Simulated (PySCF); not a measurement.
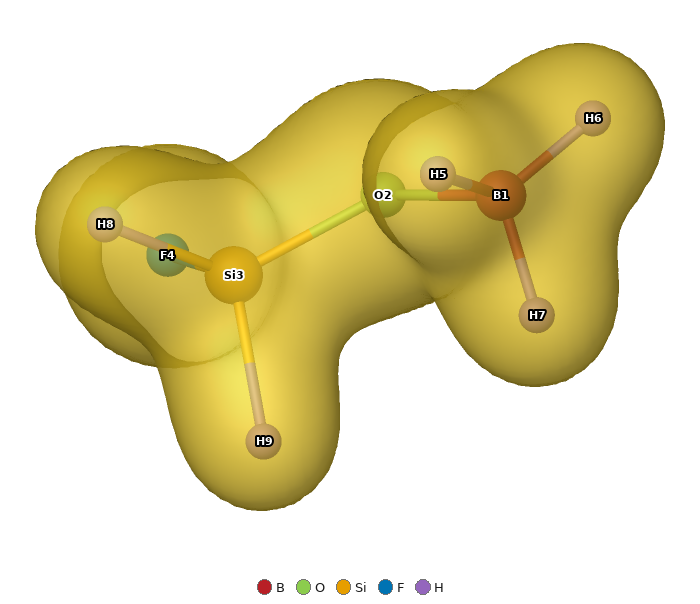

Figure 1: BFH₅OSi (charge −1). Isosurface of the total electron density at 0.2 e/Å³ (yellow), seen at a tilt.

Geometry: GFN2-xTB, normal-mode sample at 600 K.

The calculation used PySCF, wB97X-D/def2-SVPD, SCF density, gas phase.

Input

```
{"job": {"kind": "uv", "xc": "wB97X-D", "basis": "def2-SVPD", "nstates": 5, "ntriplets": 2}, "charge": -1, "multiplicity": 1}
B     -1.399107     0.531898     0.145493
O     -0.039798     0.039490     0.654673
Si     1.216676    -0.483020    -0.139930
F      2.262009    -1.092470     0.933756
H     -1.161094     1.365130    -0.795773
H     -2.048152     0.884666     1.032738
H     -1.837615    -0.394350    -0.398240
H      2.207894     0.362070    -0.734876
H      0.709064    -1.617232    -1.143264
```

Command:

```sh
OMP_NUM_THREADS=1 python probes_run.py task.json out
```

> What does this surface tell about the bonding?

At this value the surface is in one piece. It bridges the sampled B–O (1.53 Å), Si–O (1.58 Å), Si–F (1.62 Å) and B–H (1.15 Å) contacts, where the density stays above the isovalue. On the grid the lowest density along these lines, outside the cores, is 0.81 e/Å³ (B–O, 1.53 Å), 1.1 e/Å³ (Si–O, 1.58 Å), 0.84 e/Å³ (Si–F, 1.62 Å) and 1.2 e/Å³ (B–H, 1.15 Å).

Time and hardware: the TDDFT wB97X-D/def2-SVPD run behind this (9 atoms in its input) took 29 s (wall time) on one thread (processor not recorded).
